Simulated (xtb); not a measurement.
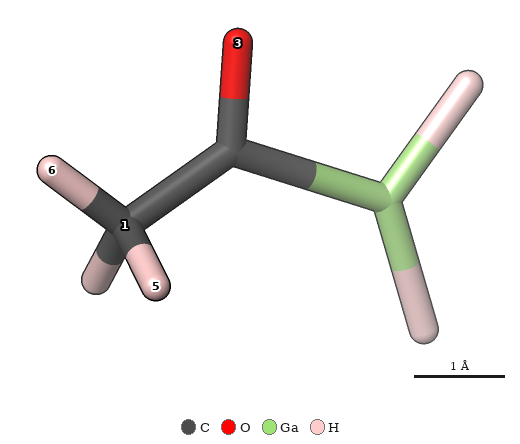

**Figure 1.** The starting structure (stick view, seen at a tilt; atoms are numbered from 1 in the order of the input). Sticks mark near contacts.

## Run report: C2H5GaO, geometry relaxation (part 1 of 5)

System: C2H5GaO, SMILES C[C](=O)[GaH2].
Method: GFN1-xTB (xtb 6.7.1).

The geometry comes from this level: GFN2-xTB.

Log:
```
* xtb version 6.7.1
   ID    Z sym.   atoms
    1    6 C      1, 2
    2    8 O      3
    3   31 Ga     4
    4    1 H      5-9

           -------------------------------------------------
          |                Calculation Setup                |
           -------------------------------------------------

          program call               : xtb geom.xyz --gfn 1 --ohess vtight --parallel 1
          coordinate file            : geom.xyz
          omp threads                :                     1

           -------------------------------------------------
          |                 G F N 1 - x T B                 |
           -------------------------------------------------

      * Hamiltonian:
        H0-scaling (s, p, d)           1.850000    2.250000    2.000000
        zeta-weighting                 0.000000
      * Dispersion:
        s8                             2.400000
        a1                             0.630000
        a2                             5.000000
        s9                             0.000000
      * Repulsion:
        kExp                           1.500000
        rExp                           1.000000
      * Coulomb:
        alpha                          2.000000
        third order                    atomic
        anisotropic                    false
      * Halogen bond correction:
        rad-scale                      1.300000
        damping                        0.440000

          ...................................................
          :                      SETUP                      :
          :.................................................:
          :  # basis functions                  32          :
          :  # atomic orbitals                  31          :
          :  # shells                           19          :
          :  # electrons                        22          :
          :  # halogen bonds                     0          :
          :  max. iterations                   250          :
          :  Hamiltonian                  GFN1-xTB          :
          :  restarted?                      false          :
          :  GBSA solvation                  false          :
          :  PC potential                    false          :
          :  electronic temp.          300.0000000     K    :
          :  accuracy                    1.0000000          :
          :  -> integral cutoff          0.2500000E+02      :
          :  -> integral neglect         0.1000000E-07      :
          :  -> SCF convergence          0.1000000E-05 Eh   :
          :  -> wf. convergence          0.2000000E-04 e    :
          :  Broyden damping             0.4000000          :
          :  net charge                          0          :
          :  unpaired electrons                  0          :
          ...................................................

 iter      E             dE          RMSdq      gap      omega  full diag
   1    -12.8973547 -0.128974E+02  0.687E+00    3.46       0.0  T
   2    -13.0049350 -0.107580E+00  0.430E+00    2.62       1.0  T
   3    -13.0102607 -0.532571E-02  0.208E+00    2.96       1.0  T
   4    -13.0176670 -0.740627E-02  0.207E-01    2.81       1.0  T
   5    -13.0178346 -0.167627E-03  0.348E-02    2.81       1.0  T
   6    -13.0178428 -0.822874E-05  0.870E-03    2.81       3.8  T
   7    -13.0178430 -0.173876E-06  0.129E-03    2.81      25.8  T
   8    -13.0178430 -0.153568E-07  0.342E-04    2.81      97.6  T
   9    -13.0178430 -0.106100E-09  0.662E-05    2.81     503.4  T
  10    -13.0178430 -0.244782E-10  0.838E-06    2.81    3978.3  T

   *** convergence criteria satisfied after 10 iterations ***

         #    Occupation            Energy/Eh            Energy/eV
      -------------------------------------------------------------
         1        2.0000           -0.7821570             -21.2836
       ...           ...                  ...                  ...
         5        2.0000           -0.5801775             -15.7874
         6        2.0000           -0.5509401             -14.9918
         7        2.0000           -0.5421517             -14.7527
         8        2.0000           -0.5294254             -14.4064
         9        2.0000           -0.5078393             -13.8190
        10        2.0000           -0.4544965             -12.3675
        11        2.0000           -0.3919713             -10.6661 (HOMO)
        12                         -0.2885542              -7.8520 (LUMO)
        13                         -0.1960206              -5.3340
        14                         -0.1745523              -4.7498
        15                         -0.1511332              -4.1125
        16                         -0.1277444              -3.4761
       ...                                ...                  ...
        31                          0.8747568              23.8033
      -------------------------------------------------------------
                  HL-Gap            0.1034171 Eh            2.8141 eV
             Fermi-level           -0.3402628 Eh           -9.2590 eV

 SCC (total)                   0 d,  0 h,  0 min,  0.006 sec
 SCC setup                      ...        0 min,  0.000 sec (  1.231%)
 Dispersion                     ...        0 min,  0.000 sec (  0.544%)
 classical contributions        ...        0 min,  0.000 sec (  0.238%)
 integral evaluation            ...        0 min,  0.001 sec ( 25.452%)
 iterations                     ...        0 min,  0.002 sec ( 26.676%)
 molecular gradient             ...        0 min,  0.003 sec ( 44.245%)
 printout                       ...        0 min,  0.000 sec (  1.507%)

         :::::::::::::::::::::::::::::::::::::::::::::::::::::
         ::                     SUMMARY                     ::
         :::::::::::::::::::::::::::::::::::::::::::::::::::::
         :: total energy             -12.903779562955 Eh    ::
         :: gradient norm              0.045080654924 Eh/a0 ::
         :: HOMO-LUMO gap              2.814121705233 eV    ::
         ::.................................................::
         :: SCC energy               -13.017843025502 Eh    ::
         :: -> electrostatic           0.046237569757 Eh    ::
         :: repulsion energy           0.116341625509 Eh    ::
         :: dispersion energy         -0.002278162962 Eh    ::
         :: halogen bond corr.         0.000000000000 Eh    ::
         :: add. restraining           0.000000000000 Eh    ::
         :: total charge              -0.000000000000 e     ::
         :::::::::::::::::::::::::::::::::::::::::::::::::::::

      -----------------------------------------------------------
     |                   =====================                   |
     |                        A N C O P T                        |
     |                   =====================                   |
     |               Approximate Normal Coordinate               |
     |                Rational Function Optimizer                |
      -----------------------------------------------------------
      -----------------------------------------------------------
     |                   =====================                   |
     |                        A N C O P T                        |
     |                   =====================                   |
     |               Approximate Normal Coordinate               |
     |                Rational Function Optimizer                |
      -----------------------------------------------------------

          ...................................................
          :                      SETUP                      :
          :.................................................:
          :   optimization level         verytight          :
          :   max. optcycles                   200          :
          :   ANC micro-cycles                  20          :
          :   degrees of freedom                21          :
          :.................................................:
          :   RF solver                   davidson          :
          :   write xtbopt.log                true          :
          :   linear?                        false          :
          :   energy convergence         0.1000000E-06 Eh   :
          :   grad. convergence          0.2000000E-03 Eh/α :
          :   maxmium RF displ.          1.0000000          :
          :   Hlow (freq-cutoff)         0.1000000E-01      :
          :   Hmax (freq-cutoff)         5.0000000          :
          :   S6 in model hess.         20.0000000          :
          ...................................................

generating ANC from exact Hessian ...
Using Lindh-Hessian (1995)
 Shifting diagonal of input Hessian by    9.0087157728872044E-003
 Lowest  eigenvalues of input Hessian
    0.000000    0.000000    0.000000    0.000000    0.000000    0.000000
    0.010000    0.011043    0.011949    0.014977    0.015485    0.025528
    0.046867    0.069013    0.089945    0.109856    0.117102    0.142207
 Highest eigenvalues
    0.373069    0.548779    1.083452    1.099397    1.210628    2.011194

........................................................................
.............................. CYCLE    1 ..............................
........................................................................

 iter      E             dE          RMSdq      gap      omega  full diag
   1    -13.0178430 -0.130178E+02  0.165E-06    2.81       0.0  T
   2    -13.0178430 -0.159872E-13  0.651E-07    2.81   51216.9  T
   3    -13.0178430  0.106581E-13  0.217E-07    2.81  100000.0  T
     SCC iter.                  ...        0 min,  0.001 sec
     gradient                   ...        0 min,  0.003 sec
 * total energy  :   -12.9037796 Eh     change       -0.4529710E-12 Eh
   gradient norm :     0.0450803 Eh/α   predicted     0.0000000E+00 (-100.00%)
   displ. norm   :     0.2346262 α      lambda       -0.5526293E-02
   maximum displ.:     0.1267317 α      in ANC's #6, #3, #14, ...

........................................................................
.............................. CYCLE    2 ..............................
........................................................................

 iter      E             dE          RMSdq      gap      omega  full diag
   1    -13.0177911 -0.130178E+02  0.111E-01    2.85       0.0  T
   2    -13.0178966 -0.105530E-03  0.542E-02    2.87       1.0  T
   3    -13.0178989 -0.230087E-05  0.262E-02    2.87       1.3  T
   4    -13.0178990 -0.849206E-07  0.717E-03    2.87       4.7  T
   5    -13.0178992 -0.156794E-06  0.191E-03    2.87      17.5  T
   6    -13.0178992 -0.165772E-07  0.402E-04    2.87      83.0  T
   7    -13.0178992 -0.286063E-09  0.215E-05    2.87    1547.6  T
   8    -13.0178992 -0.114220E-11  0.629E-06    2.87    5295.3  T
     SCC iter.                  ...        0 min,  0.001 sec
     gradient                   ...        0 min,  0.003 sec
 * total energy  :   -12.9071821 Eh     change       -0.3402556E-02 Eh
   gradient norm :     0.0166755 Eh/α   predicted    -0.2915258E-02 ( -14.32%)
   displ. norm   :     0.2749224 α      lambda       -0.1431048E-02
   maximum displ.:     0.2523633 α      in ANC's #3, #8, #14, ...

........................................................................
.............................. CYCLE    3 ..............................
........................................................................

 iter      E             dE          RMSdq      gap      omega  full diag
   1    -13.0181839 -0.130182E+02  0.554E-02    2.85       0.0  T
   2    -13.0182259 -0.420561E-04  0.250E-02    2.86       1.3  T
   3    -13.0182270 -0.110693E-05  0.132E-02    2.86       2.5  T
   4    -13.0182271 -0.809627E-07  0.540E-03    2.86       6.2  T
   5    -13.0182272 -0.552685E-07  0.987E-04    2.86      33.8  T
   6    -13.0182272 -0.409418E-08  0.267E-04    2.86     125.0  T
   7    -13.0182272 -0.108326E-09  0.171E-05    2.86    1945.3  T
   8    -13.0182272 -0.132871E-11  0.267E-06    2.86   12476.9  T
     SCC iter.                  ...        0 min,  0.001 sec
     gradient                   ...        0 min,  0.003 sec
 * total energy  :   -12.9079968 Eh     change       -0.8147020E-03 Eh
   gradient norm :     0.0175795 Eh/α   predicted    -0.7696016E-03 (  -5.54%)
   displ. norm   :     0.1549810 α      lambda       -0.4123485E-03
   maximum displ.:     0.1329606 α      in ANC's #3, #4, #6, ...

........................................................................
.............................. CYCLE    4 ..............................
........................................................................

 iter      E             dE          RMSdq      gap      omega  full diag
   1    -13.0194663 -0.130195E+02  0.207E-02    2.86       0.0  T
   2    -13.0194714 -0.510580E-05  0.734E-03    2.85       4.5  T
   3    -13.0194715 -0.731498E-07  0.400E-03    2.85       8.3  T
   4    -13.0194715 -0.610340E-09  0.145E-03    2.85      23.0  T
   5    -13.0194715 -0.404540E-08  0.330E-04    2.85     101.0  T
   6    -13.0194715 -0.595325E-09  0.311E-05    2.85    1070.6  T
   7    -13.0194715 -0.320277E-11  0.504E-06    2.85    6614.2  T
     SCC iter.                  ...        0 min,  0.001 sec
     gradient                   ...        0 min,  0.003 sec
 * total energy  :   -12.9082335 Eh     change       -0.2366921E-03 Eh
   gradient norm :     0.0106353 Eh/α   predicted    -0.2111280E-03 ( -10.80%)
   displ. norm   :     0.2472245 α      lambda       -0.5676935E-03
   maximum displ.:     0.2030981 α      in ANC's #3, #6, #2, ...

........................................................................
.............................. CYCLE    5 ..............................
........................................................................

 iter      E             dE          RMSdq      gap      omega  full diag
   1    -13.0212965 -0.130213E+02  0.424E-02    2.87       0.0  T
   2    -13.0213267 -0.302407E-04  0.125E-02    2.86       2.7  T
   3    -13.0213272 -0.505148E-06  0.614E-03    2.86       5.4  T
   4    -13.0213273 -0.223368E-07  0.320E-03    2.86      10.4  T
   5    -13.0213273 -0.144411E-07  0.891E-04    2.86      37.4  T
   6    -13.0213273 -0.105037E-08  0.550E-05    2.86     606.1  T
   7    -13.0213273 -0.123244E-10  0.114E-05    2.86    2921.4  T
     SCC iter.                  ...        0 min,  0.001 sec
     gradient                   ...        0 min,  0.003 sec
 * total energy  :   -12.9083895 Eh     change       -0.1560230E-03 Eh
   gradient norm :     0.0073603 Eh/α   predicted    -0.3011962E-03 (  93.05%)
   displ. norm   :     0.0518465 α      lambda       -0.1801432E-03
   maximum displ.:     0.0305794 α      in ANC's #4, #3, #8, ...

........................................................................
.............................. CYCLE    6 ..............................
........................................................................
```

The xtb run behind this (9 atoms in its input) took 0.43 s of wall time on one thread of Intel Xeon Platinum 8488C (Sapphire Rapids). Command: `xtb geom.xyz --gfn 1 --ohess vtight --parallel 1 > xtb.out 2> xtb.err`. The host was shared with other jobs, which can slow a run.
